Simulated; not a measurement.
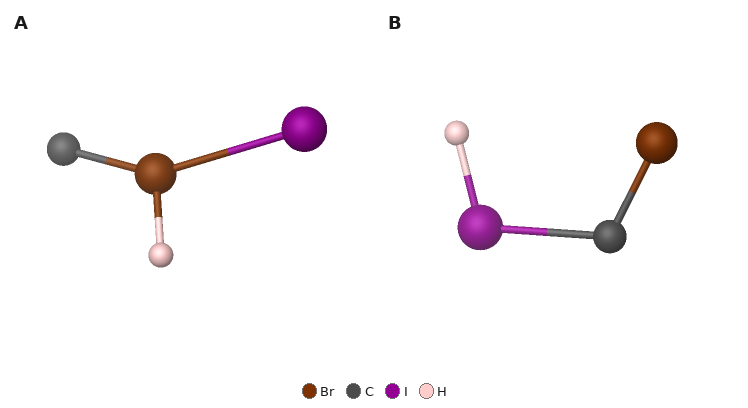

2 stationary structures of one formula. The species has charge +1 and is a spin singlet. Geometries: PBE0-D4/def2-TZVP. Electronic energies: RHF-CCSD(T) (frozen core)/def2-TZVPP, without zero-point energy. No frequency run is at hand to confirm each as a minimum.

Question: Rank them by energy, lowest first.

Answer: B is lowest; A lies 397.9 kJ/mol above it.

Give E(B) − E(A) in kJ/mol at these levels too: r2SCAN-D4/def2-TZVPP; PBE0-D4/def2-TZVPP; PBE0-D4/def2-TZVP; B3LYP-D4/def2-TZVPP; PBE-D4/def2-TZVPP; RHF-CCSD(T) (frozen core)/def2-TZVPP; ωB97M-V/def2-TZVPP.

```tsv
level	E(B) − E(A) (kJ/mol)
r2SCAN-D4/def2-TZVPP	−413.0
PBE0-D4/def2-TZVPP	−430.6
PBE0-D4/def2-TZVP	−430.8
B3LYP-D4/def2-TZVPP	−419.4
PBE-D4/def2-TZVPP	−393.5
RHF-CCSD(T) (frozen core)/def2-TZVPP	−397.9
ωB97M-V/def2-TZVPP	−460.9
```

Timing: 14 timed runs behind this (inputs of 4 atoms) took 1.2 to 82 s of wall time each (median 5.6 s), on 2 threads of Intel Xeon Platinum 8559C. The hosts were shared, and the program was a development build.
